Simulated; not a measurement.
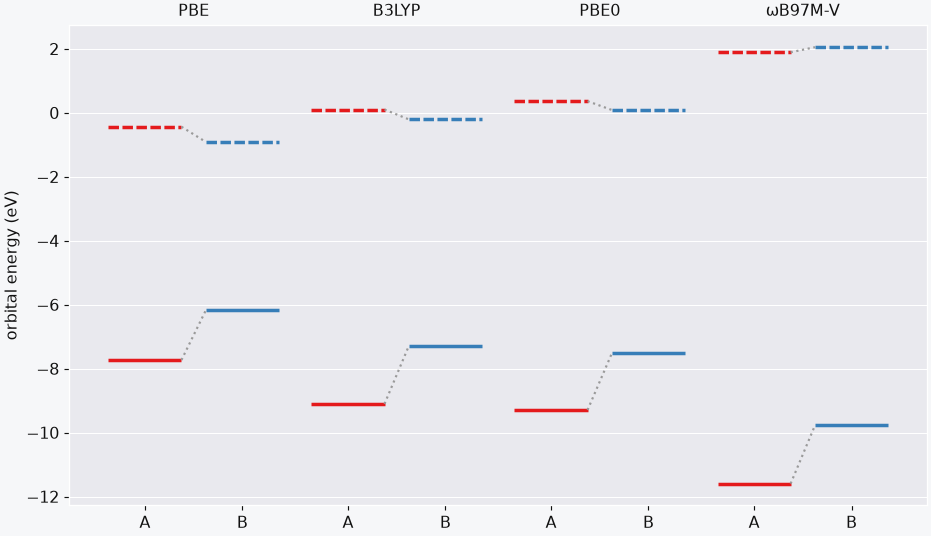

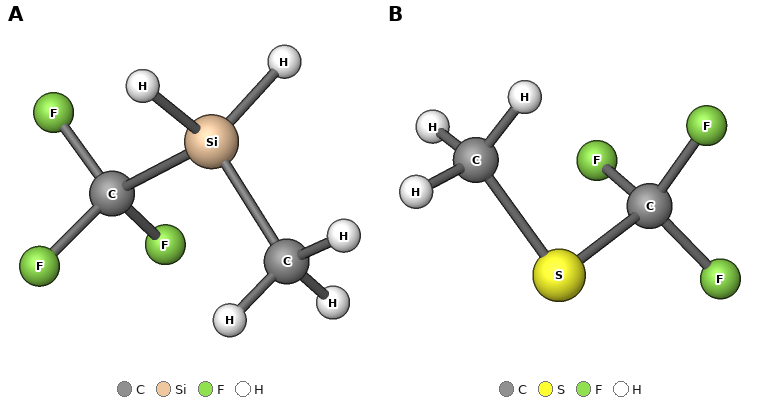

One change: A, C₂H₅F₃Si (SMILES C[SiH2]C(F)(F)F), becomes B, C₂H₃F₃S (SMILES CSC(F)(F)F). CH₅Si (bound through Si) on C is replaced by CH₃S (bound through S). HOMO (solid) and LUMO (dashed) computed in def2-TZVPP at PBE0-D4/def2-TZVP geometries, both minima by their frequencies, gas phase. Empty levels above zero depend strongly on the basis.

Q: What does the change do to HOMO and LUMO?

A: PBE: the HOMO rises by 1.56 eV, the LUMO falls by 0.48 eV, and the separation goes from 7.29 to 5.26 eV. B3LYP: the HOMO rises by 1.82 eV, the LUMO falls by 0.31 eV, and the separation goes from 9.20 to 7.08 eV. PBE0: the HOMO rises by 1.78 eV, the LUMO falls by 0.28 eV, and the separation goes from 9.66 to 7.60 eV. ωB97M-V: the HOMO rises by 1.82 eV, the LUMO rises by 0.16 eV, and the separation goes from 13.49 to 11.83 eV.

Q: Do the functionals agree on the effect?

A: Not on every direction; the HOMO shift lies between 1.56 and 1.82 eV and the LUMO shift between −0.48 and 0.16 eV, while the separations themselves differ by up to 6.6 eV between functionals.
